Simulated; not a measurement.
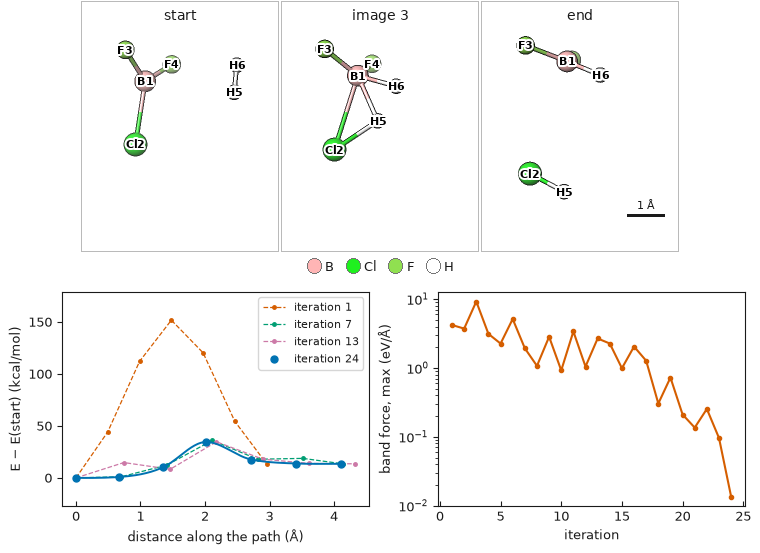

A nudged-elastic-band calculation for BH$_{2}$ClF$_{2}$, made up of BClF2 and H₂. Images are numbered from 0 (start) to 6 (end). The plot follows the band through its iterations. The picture is a ball-and-stick view, seen at a tilt.

These are results of an electronic-structure code, RKS PBE0-D4/def2-SVP, not measurements. Run with 5 movable images; climbing image.

Q: How did the profile develop, and is the result final?

A: The run is converged, with reservations. The band converged in 24 iterations. The largest component of the band force went from 4.2 to 0.014 eV/Å. The climbing image converged on the top of the path. Its curvatures weren't checked. The largest force component is 0.38 eV/Å at the start and 0.26 eV/Å at the end; unless such forces sit on atoms held in place, that end is no minimum, and the barrier measured from it can be far off. The first iteration put the highest image at 151.7 kcal/mol. The energy climbs by 34.5 kcal/mol to image 3 and then falls by 21.0 kcal/mol, so the end point sits at +13.5 kcal/mol.

Limits of the set-up: the start holds two separate molecules, 3.0 Å apart at their closest, whose relative position is a soft coordinate.

Cost: 2.3 min on 2 threads of AMD EPYC 7R43 64-Core, with other jobs on the host.
